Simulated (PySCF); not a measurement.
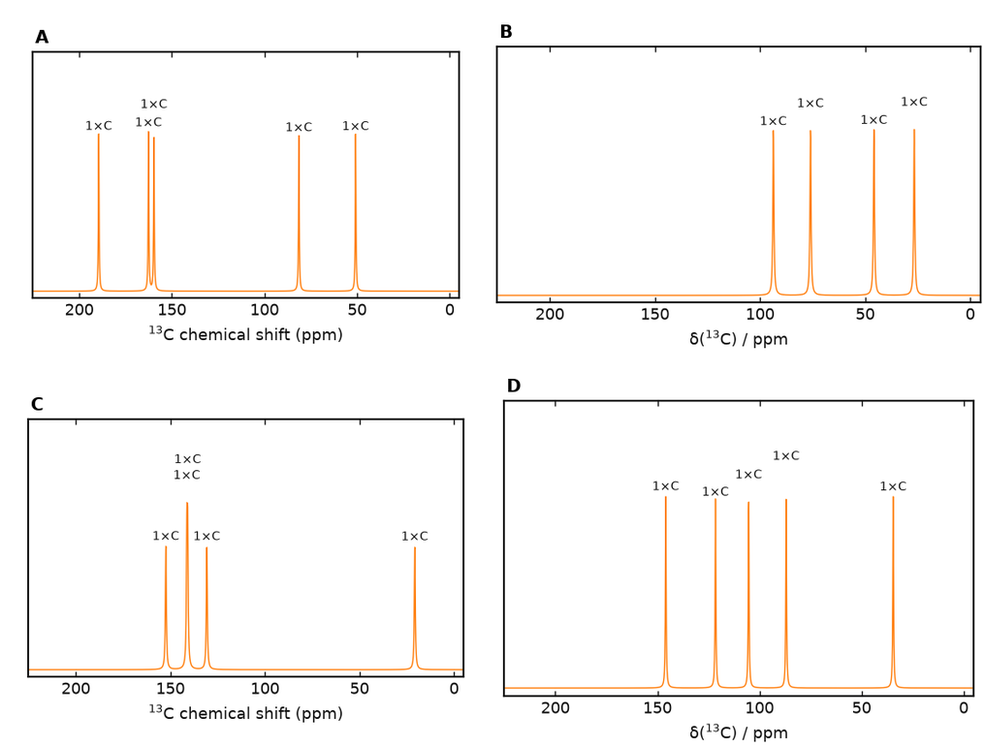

GIAO shifts, PBE0/pcSseg-1 in PySCF, at a GFN2-xTB geometry (no frequency check), against TMS for ¹³C computed at the same level. Gas phase, fully decoupled, line heights follow the number of nuclei, widths are arbitrary (no quadrupolar broadening); values of one conformer, averaged over methyl-type rotors and exact or near symmetry; other conformers aren't averaged in.

### Pair each panel with its molecule.
1. C₄H₉FOSi, SMILES C[C@@H]1C[C@H](F)[SiH2]O1
2. C₅H₅FO, SMILES O=C1CC=C1CF
3. C₅H₅ClF₂O, SMILES F[C@@H]1CC(Cl)=CO[C@H]1F
4. C₅H₉O₂P, SMILES C=C[P@](=O)(O)C(=C)C

A: 2 (189.5 (1 C), 162.6 (1 C), 159.7 (1 C), 81.4 (1 C), 50.8 (1 C) ppm)
B: 1 (93.6 (1 C), 76.0 (1 C), 45.8 (1 C), 26.6 (1 C) ppm)
C: 4 (152.4 (1 C), 141.3 (1 C), 140.8 (1 C), 130.7 (1 C), 20.7 (1 C) ppm)
D: 3 (145.9 (1 C), 121.5 (1 C), 105.3 (1 C), 86.9 (1 C), 34.5 (1 C) ppm)

Limits of at least one run: the tight-binding geometry is rougher than a DFT one and adds to the error.

Run times: 4 timed runs behind this (PBE0/pcSseg-1 NMR shielding; inputs of 12 to 17 atoms) needed 16 to 35 s of wall time each, on one thread of various AMD EPYC and Arm Neoverse processors. The hosts were shared with other jobs.
